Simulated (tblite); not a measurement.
# Geometry relaxation, with input and output: CH$_{7}$SSi$_{2}$ (part 1 of 2)

- system: CH$_{7}$SSi$_{2}$, multiplicity 2, SMILES C[SiH]S[SiH3]
- method: GFN2-xTB geometry optimisation, gas phase (tblite 0.8.0)

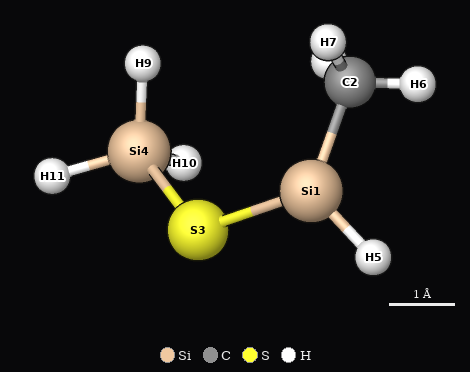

*The input geometry (ball-and-stick view, seen at a tilt; atoms are numbered from 1 in the order of the input).*

Input file:
```
{"job": {"kind": "relax", "xc": "GFN2-xTB", "basis": "xTB"}, "charge": 0, "multiplicity": 2}
Si     1.062368     0.428362     2.026596
C      2.164053    -0.200376     0.717435
S     -1.057340     0.657590     1.474641
Si    -1.871072     0.065597    -0.421348
H      1.288491    -0.009631     3.367166
H      2.857980    -0.851977     1.175898
H      2.666690     0.582697     0.277899
H      1.594337    -0.718078     0.014331
H     -0.936067     0.290160    -1.462092
H     -2.196830    -1.339090    -0.380316
H     -3.068404     0.781874    -0.693906
```

The first line tells a small driver script what to run in tblite; the rest is the geometry in Å.

Machine: 1 CPU thread, shared host.

Launched with:
```bash
OMP_NUM_THREADS=1 python <driver script> task.json out
```

Output:
```
step      E/eV     max force
  0    -336.95712    2.252
  1    -337.13856    1.379
  2    -337.22278    0.598
  3    -337.24712    0.461
  4    -337.28109    0.430
  5    -337.29991    0.459
  6    -337.31509    0.421
  7    -337.32794    0.334
  8    -337.34572    0.459
  9    -337.37008    0.477
 10    -337.39160    0.373
 11    -337.40104    0.219
 12    -337.40518    0.204
 13    -337.40766    0.169
 14    -337.40941    0.096
 15    -337.41066    0.100
 16    -337.41200    0.163
 17    -337.41425    0.249
 18    -337.41768    0.288
 19    -337.42145    0.225
 20    -337.42418    0.117
 21    -337.42601    0.123
 22    -337.42807    0.144
 23    -337.43120    0.201
 24    -337.43473    0.179
 25    -337.43733    0.110
 26    -337.43883    0.098
 27    -337.44013    0.117
 28    -337.44186    0.137
 29    -337.44357    0.128
 30    -337.44490    0.106
 31    -337.44619    0.120
 32    -337.44817    0.185
 33    -337.45120    0.212
 34    -337.45467    0.161
 35    -337.45721    0.111
 36    -337.45862    0.090
 37    -337.45958    0.091
 38    -337.46067    0.089
 39    -337.46189    0.106
 40    -337.46327    0.113
 41    -337.46487    0.151
 42    -337.46645    0.136
 43    -337.46758    0.082
 44    -337.46821    0.069
 45    -337.46870    0.082
 46    -337.46949    0.116
 47    -337.47065    0.132
 48    -337.47181    0.101
 49    -337.47250    0.057
 50    -337.47289    0.059
 51    -337.47333    0.075
 52    -337.47420    0.133
 53    -337.47584    0.178
 54    -337.47831    0.173
 55    -337.48026    0.108
 56    -337.48159    0.094
 57    -337.48285    0.163
 58    -337.48527    0.219
 59    -337.48987    0.234
 60    -337.49344    0.179
 61    -337.49666    0.213
 62    -337.50027    0.145
 63    -337.49831    0.509
 64    -337.50611    0.138
 65    -337.50918    0.112
 66    -337.51246    0.323
 67    -337.51529    0.054
 68    -337.51731    0.085
 69    -337.51708    0.333
 70    -337.52067    0.093
 71    -337.52219    0.088
 72    -337.52232    0.306
 73    -337.52572    0.058
 74    -337.52698    0.053
 75    -337.52763    0.175
 76    -337.52874    0.036
 77    -337.52900    0.031
 78    -337.52935    0.043
 79    -337.52957    0.039
 80    -337.53008    0.065
 81    -337.53049    0.053
 82    -337.53081    0.062
 83    -337.53105    0.034
 84    -337.53129    0.040
 85    -337.53152    0.042
 86    -337.53174    0.045
 87    -337.53195    0.029
 88    -337.53213    0.028
 89    -337.53231    0.037
 90    -337.53250    0.037
 91    -337.53274    0.038
 92    -337.53295    0.029
 93    -337.53311    0.033
 94    -337.53323    0.032
 95    -337.53338    0.033
 96    -337.53356    0.035
 97    -337.53386    0.045
 98    -337.53431    0.058
 99    -337.53492    0.074
100    -337.53544    0.081
101    -337.53627    0.090
102    -337.53694    0.074
103    -337.53805    0.071
104    -337.53875    0.071
105    -337.53950    0.049
106    -337.53990    0.046
107    -337.54022    0.053
108    -337.54059    0.052
109    -337.54096    0.036
110    -337.54113    0.027
111    -337.54124    0.028
112    -337.54134    0.029
113    -337.54142    0.023
114    -337.54147    0.014
115    -337.54149    0.012
116    -337.54151    0.010
117    -337.54153    0.013
118    -337.54156    0.015
119    -337.54159    0.016
120    -337.54162    0.015
121    -337.54164    0.011
122    -337.54165    0.007
```

Trajectory as extended XYZ (Å, eV, eV/Å), 26 frames, from step=0 to step=122:
```
11
Properties=species:S:1:pos:R:3:forces:R:3 step=0 energy=-336.95712
Si    1.0624    0.4284    2.0266   -1.4770   1.5360   0.7290
C     2.1641   -0.2004    0.7174   -0.1190  -0.7790   0.6500
S    -1.0573    0.6576    1.4746    0.0220  -0.0360   0.2980
Si   -1.8711    0.0656   -0.4213    0.1920  -0.4380   0.5030
H     1.2885   -0.0096    3.3672   -0.2240  -0.4180   0.4330
H     2.8580   -0.8520    1.1759    0.8610  -0.7590   0.2020
H     2.6667    0.5827    0.2779    1.1660   1.4770  -1.1520
H     1.5943   -0.7181    0.0143   -0.6510  -0.9170  -1.3370
H    -0.9361    0.2902   -1.4621    0.7570   0.1970  -0.5970
H    -2.1968   -1.3391   -0.3803    0.0140  -0.4080   0.1370
H    -3.0684    0.7819   -0.6939   -0.5420   0.5460   0.1340
11
Properties=species:S:1:pos:R:3:forces:R:3 step=5 energy=-337.29991
Si    1.0170    0.5635    2.0584    0.1630  -0.1540  -0.1970
C     2.1568   -0.2087    0.7212   -0.0660   0.1490   0.0110
S    -1.1082    0.6552    1.5130   -0.0480  -0.1120  -0.0430
Si   -1.8563    0.0414   -0.4298    0.0540  -0.0240   0.0840
H     1.2331   -0.0552    3.3831   -0.3070   0.0480  -0.3380
H     2.8924   -0.8847    1.1620   -0.1940   0.1340  -0.0320
H     2.7083    0.5915    0.2232   -0.0480  -0.2150  -0.0240
H     1.6002   -0.7579   -0.0430    0.0700   0.0990   0.1730
H    -0.8765    0.3051   -1.4830    0.0280  -0.0120   0.1610
H    -2.1871   -1.3848   -0.3569    0.1230   0.1180   0.0400
H    -3.0754    0.8216   -0.6521    0.2230  -0.0310   0.1650
11
Properties=species:S:1:pos:R:3:forces:R:3 step=10 energy=-337.39160
Si    1.0026    0.6199    1.9874   -0.1860   0.0880  -0.0710
C     2.1430   -0.1773    0.7069    0.1780  -0.1780  -0.2760
S    -1.1372    0.6061    1.5398    0.1470   0.0670   0.2560
Si   -1.8060    0.0262   -0.3966    0.0200   0.0710  -0.0380
H     1.0514   -0.0773    3.2605   -0.0360  -0.0420   0.1260
H     2.8458   -0.8615    1.1664    0.0560  -0.0210   0.2410
H     2.7351    0.5410    0.1552    0.0360   0.2070  -0.0430
H     1.6004   -0.7570   -0.0283   -0.2660  -0.0790  -0.1320
H    -0.8148    0.3096   -1.4217    0.1130   0.0000   0.0230
H    -2.1250   -1.3869   -0.3234    0.0270  -0.1550  -0.0310
H    -2.9912    0.8443   -0.5498   -0.0900   0.0430  -0.0540
11
Properties=species:S:1:pos:R:3:forces:R:3 step=15 energy=-337.41066
Si    1.0017    0.6206    1.9672   -0.0650  -0.0050   0.0420
C     2.1477   -0.1864    0.6815   -0.0630   0.0190   0.0220
S    -1.1375    0.6064    1.5680   -0.0060   0.0100  -0.0150
Si   -1.7980    0.0296   -0.3869    0.0170   0.0110   0.0570
H     1.0222   -0.0777    3.2494    0.0300   0.0250  -0.0010
H     2.8389   -0.8537    1.1900   -0.0190   0.0060  -0.0600
H     2.7374    0.5495    0.1416   -0.0340  -0.0500  -0.0330
H     1.5754   -0.7642   -0.0403    0.0470  -0.0270  -0.0330
H    -0.7891    0.3100   -1.4033    0.0340   0.0010   0.0940
H    -2.1068   -1.3963   -0.3253    0.0530   0.0370  -0.0260
H    -2.9876    0.8492   -0.5456    0.0070  -0.0270  -0.0480
11
Properties=species:S:1:pos:R:3:forces:R:3 step=20 energy=-337.42418
Si    0.9830    0.6178    1.9581   -0.0660   0.0240  -0.0720
C     2.1103   -0.1928    0.6554    0.0500  -0.0210  -0.0100
S    -1.1646    0.6223    1.6112   -0.0370   0.0100   0.0140
Si   -1.7808    0.0423   -0.3497    0.0250  -0.0130  -0.0820
H     1.0095   -0.0634    3.2468    0.0640  -0.0090   0.0200
H     2.8111   -0.8361    1.1787    0.0070  -0.0940  -0.0310
H     2.7066    0.5283    0.1047   -0.0570   0.0880  -0.0080
H     1.5720   -0.7917   -0.0765   -0.0710  -0.0110   0.0920
H    -0.7201    0.3163   -1.3102    0.0440   0.0780   0.0230
H    -2.0442   -1.3916   -0.3450   -0.0140  -0.0150   0.0520
H    -2.9786    0.8357   -0.5772    0.0560  -0.0370   0.0020
11
Properties=species:S:1:pos:R:3:forces:R:3 step=25 energy=-337.43733
Si    0.9483    0.6126    1.9366    0.0540  -0.0070   0.0740
C     2.0854   -0.2037    0.6377   -0.1010  -0.0140   0.0380
S    -1.2094    0.6378    1.6442    0.0330  -0.0560  -0.0310
Si   -1.7499    0.0452   -0.3382    0.0560  -0.0090   0.0310
H     1.0347   -0.0442    3.2409    0.0060   0.0240  -0.0660
H     2.7915   -0.8547    1.1476    0.0350   0.0950  -0.0210
H     2.6488    0.5370    0.0733   -0.0280  -0.0990   0.0380
H     1.5377   -0.8195   -0.0711   -0.0830   0.0280  -0.0230
H    -0.6360    0.3602   -1.2208    0.0140   0.0460  -0.0430
H    -1.9944   -1.3918   -0.3409    0.0120  -0.0230   0.0260
H    -2.9526    0.8082   -0.6130    0.0010   0.0150  -0.0230
11
Properties=species:S:1:pos:R:3:forces:R:3 step=30 energy=-337.44490
Si    0.9392    0.6208    1.9372    0.0450   0.0210   0.0280
C     2.0492   -0.2150    0.6339    0.0220   0.0350  -0.0300
S    -1.2173    0.6265    1.6582    0.0110  -0.0310   0.0140
Si   -1.7193    0.0437   -0.3343    0.0000   0.0060  -0.0240
H     1.0482   -0.0354    3.2319    0.0020  -0.0170   0.0750
H     2.7873   -0.8416    1.1278   -0.0880  -0.0440   0.0220
H     2.6079    0.5186    0.0615   -0.0320   0.0430  -0.0910
H     1.4883   -0.8272   -0.0689   -0.0130  -0.0200   0.0530
H    -0.5907    0.3983   -1.1880   -0.0470  -0.0180  -0.0250
H    -1.9613   -1.3964   -0.3284    0.0530   0.0340  -0.0170
H    -2.9273    0.7949   -0.6347    0.0470  -0.0120  -0.0060
11
Properties=species:S:1:pos:R:3:forces:R:3 step=35 energy=-337.45721
Si    0.9436    0.6400    1.9650   -0.0100  -0.0650   0.0240
C     1.9810   -0.2167    0.6125   -0.0270   0.0300   0.0500
S    -1.2158    0.5873    1.6934    0.0030   0.0250   0.0230
Si   -1.6562    0.0498   -0.3277    0.0180   0.0150   0.0670
H     1.0867   -0.0208    3.2624   -0.0120   0.0500  -0.0460
H     2.7298   -0.8363    1.0983    0.0230   0.0010  -0.0610
H     2.5033    0.5018   -0.0145   -0.0260  -0.0520  -0.0020
H     1.3805   -0.8535   -0.0355    0.0070   0.0240   0.0660
H    -0.5267    0.4621   -1.1425    0.0610  -0.0140  -0.0920
H    -1.8604   -1.3903   -0.3226    0.0420  -0.0750  -0.0640
H    -2.8617    0.7639   -0.6924   -0.0790   0.0610   0.0350
11
Properties=species:S:1:pos:R:3:forces:R:3 step=40 energy=-337.46327
Si    0.9470    0.6431    1.9823    0.0560   0.0140   0.0120
C     1.9658   -0.2126    0.6217    0.0020  -0.0430  -0.0250
S    -1.2042    0.5765    1.7014   -0.0720   0.0090  -0.0860
Si   -1.6388    0.0522   -0.3311   -0.0030   0.0000  -0.0270
H     1.0961   -0.0129    3.2769   -0.0060   0.0160   0.0150
H     2.7269   -0.8371    1.0791    0.0390   0.0120   0.0130
H     2.4712    0.4897   -0.0352   -0.0260   0.0160   0.0180
H     1.3420   -0.8517    0.0020   -0.0290  -0.0350  -0.0070
H    -0.5221    0.4672   -1.1784   -0.0560  -0.0370   0.0570
H    -1.8245   -1.3987   -0.3403    0.0410   0.0880  -0.0490
H    -2.8550    0.7716   -0.6821    0.0530  -0.0390   0.0790
11
Properties=species:S:1:pos:R:3:forces:R:3 step=45 energy=-337.46870
Si    0.9454    0.6462    1.9912   -0.0230   0.0120  -0.0200
C     1.9357   -0.2241    0.6174   -0.0030  -0.0110   0.0000
S    -1.2148    0.5770    1.7073    0.0780   0.0170   0.0160
Si   -1.6107    0.0593   -0.3272   -0.0010  -0.0030  -0.0380
H     1.1041    0.0079    3.2927   -0.0130   0.0010   0.0180
H     2.7238   -0.8314    1.0534   -0.0120   0.0030   0.0170
H     2.4098    0.4757   -0.0652   -0.0370   0.0120  -0.0020
H     1.2893   -0.8734    0.0311    0.0390  -0.0490   0.0030
H    -0.4931    0.4770   -1.1618    0.0140   0.0580  -0.0090
H    -1.7520   -1.3900   -0.3778   -0.0140  -0.0370  -0.0080
H    -2.8334    0.7628   -0.6648   -0.0290  -0.0030   0.0230
11
Properties=species:S:1:pos:R:3:forces:R:3 step=50 energy=-337.47289
Si    0.9534    0.6502    2.0014    0.0090  -0.0270   0.0040
C     1.9123   -0.2384    0.6200    0.0160   0.0020   0.0030
S    -1.1939    0.5819    1.6967   -0.0480   0.0000   0.0070
Si   -1.5905    0.0604   -0.3412    0.0060   0.0120   0.0230
H     1.1081    0.0277    3.3117   -0.0110   0.0020  -0.0030
H     2.7232   -0.8232    1.0429    0.0370   0.0250   0.0110
H     2.3448    0.4691   -0.0817    0.0190  -0.0410  -0.0380
H     1.2688   -0.9138    0.0601    0.0070  -0.0140   0.0210
H    -0.4798    0.5133   -1.1686   -0.0250   0.0420  -0.0140
H    -1.7102   -1.3931   -0.4121   -0.0020   0.0250   0.0030
H    -2.8320    0.7530   -0.6328   -0.0060  -0.0270  -0.0170
11
Properties=species:S:1:pos:R:3:forces:R:3 step=55 energy=-337.48026
Si    0.9515    0.6336    2.0064    0.0250   0.0700  -0.0010
C     1.8919   -0.2682    0.6194    0.0150  -0.0420   0.0200
S    -1.1963    0.5972    1.7012    0.0010  -0.0550  -0.0510
Si   -1.5518    0.0819   -0.3482   -0.0480   0.0640   0.0690
H     1.0950    0.0620    3.3427    0.0040  -0.0280  -0.0770
H     2.7574   -0.7759    1.0346    0.0160   0.0020  -0.0220
H     2.2461    0.4064   -0.1558   -0.0010   0.0250   0.0450
H     1.2596   -1.0099    0.1351    0.0080  -0.0600   0.0470
H    -0.4809    0.6299   -1.1707   -0.0180  -0.0020   0.0090
H    -1.6312   -1.3693   -0.4712    0.0740  -0.0150   0.0240
H    -2.8371    0.6995   -0.5971   -0.0770   0.0410  -0.0640
```

The GFN2-xTB geometry optimisation behind this (11 atoms in its input) took 1.4 s of wall time on one thread of Intel Xeon 6975P-C. The machine was shared, so the time is rough.
